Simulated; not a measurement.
Input of the run:

```
crystal:
  lattice:
    - [2.1965829068, -5.8045488809, 0.0]
    - [2.1965829068, 5.8045488809, 0.0]
    - [0.0, 0.0, 4.3288511171]
  atoms:
    - { symbol: Cm, position: [0.85475, 0.14525, 0.25], spin: 7.0 }
    - { symbol: Cm, position: [0.14525, 0.85475, 0.75], spin: 7.0 }
    - { symbol: Si, position: [0.564, 0.436, 0.25] }
    - { symbol: Si, position: [0.436, 0.564, 0.75] }
basis:
  ecutwfc: 420
  ecutrho_ratio: 4
kpoints:
  mp_grid: { grid: [6, 6, 4] }
hamiltonian:
  xc: pbe
  hubbard: { sites: [{ species: Cm, l: f, u_eff: 2.0 }] }
scf:
  occupations: { method: gaussian, width: 0.05 }
  lower_state_search: "off"
output:
  forces: true
  stress: true
  eigenvalues: true
  populations: true
  hubbard: { sites: [{ species: Cm, l: f }] }
magnetization:
  spin_polarized: true
checkpoint:
  read: start.run
  write: ck
  compress: false
  write_wavefunctions: false
  write_every: 100000
```

Command:
```bash
dft run input.yaml --threads 2 --pin off --max-ram 2662MiB --backend cpu --events-out ev --progress --plain --runs-dir out
```

How will the Cm f shell be filled?

Counting eigenvalues over 0.6 as filled, Cm has 7 filled f states (f⁷), 7 up and 0 down; the eigenvalues sum to 7.1. The small eigenvalues come from mixing with neighbours' orbitals.

The run may have settled in a state above the lowest, so this need not be the ground state. The structure was built from a prototype or by substitution, so it need not be a known phase. The atoms aren't at rest in this cell (largest force 0.5 eV/Å), so the relaxed material can differ. The k mesh is coarse for this system. The cell is at −10 GPa in this functional. Spin-orbit coupling is left out, which matters for Cm.

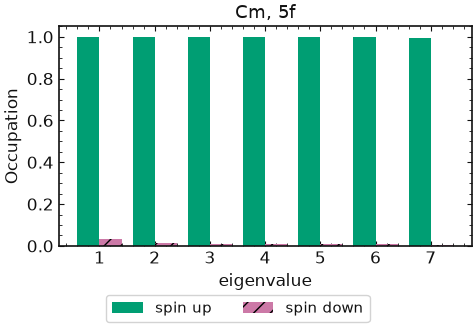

Eigenvalues of the local occupation matrix of the f shell (Löwdin-orthogonalised atomic projectors).

Time and hardware: the PBE+U single point behind this (4 atoms in its input) took 19 s of wall time on 2 threads of Arm Neoverse N1, with a peak memory of 0.65 GiB. The host was shared with other jobs. The program was a development build.
